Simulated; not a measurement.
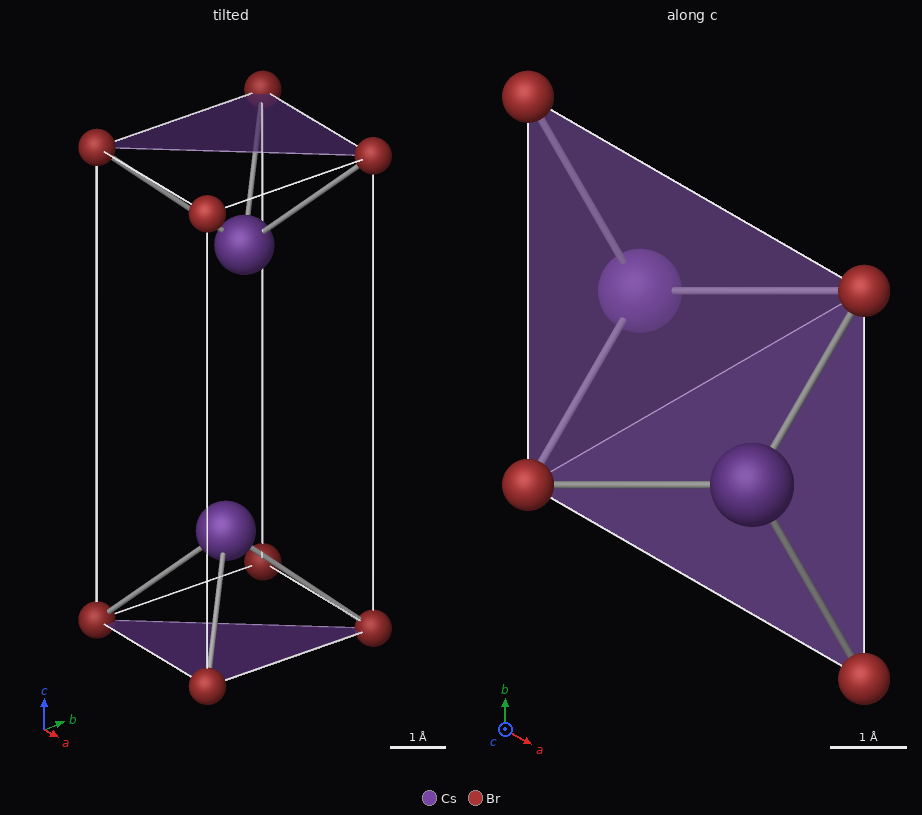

The structure above is drawn in polyhedral style and viewed slightly off an axis and along the c axis. The frame is the conventional unit cell; atoms at its boundary are shown with their periodic copies.

Cs$_{2}$Br, space group P-3m1 (No. 164), a = 5.121 Å, b = 5.121 Å, c = 9.011 Å, α = 90.00°, β = 90.00°, γ = 120.00°. The initial geometry was a structure type filled with these elements by a generator (whether the compound takes this form wasn't checked). Earlier steps of the study may have refined or changed the cell and positions. It was the input of a calculation with the program.

This one geometry was computed with an electronic-structure code (DFT, plane waves, PAW) at four levels of theory: PBE+D3(BJ) with spin-orbit coupling, PBEsol, r2SCAN and PBE+D3(BJ).

> How does the band gap change with the level of theory?

All levels give a metal.

> Collect the results in a table.

| level | cutoff (eV) | k-mesh of the run's cell | gap (eV) | pressure (GPa) |
| --- | --- | --- | --- | --- |
| PBE+D3(BJ) with spin-orbit coupling | 420 | 12×12×6 | metal | 0.0 |
| PBEsol | 420 | 12×12×6 | metal | -0.2 |
| r2SCAN | 500 | 12×12×6 | metal | 0.2 |
| PBE+D3(BJ) | 420 | 12×12×6 | metal | 0.0 |

Gaps are taken on the k-mesh, the band path or extra points of each run.

Wall time of the runs with 3 atoms in the input: PBE+D3(BJ) single point, 44 s; PBEsol single point, 44 s; r2SCAN single point, 78 s; PBE+D3(BJ) single point with spin-orbit coupling, 2.1 min. They ran on one thread of Intel Xeon 6975P-C (Granite Rapids). This isn't a like-for-like benchmark. The hosts were shared, so the times are rough. The program was a development build.
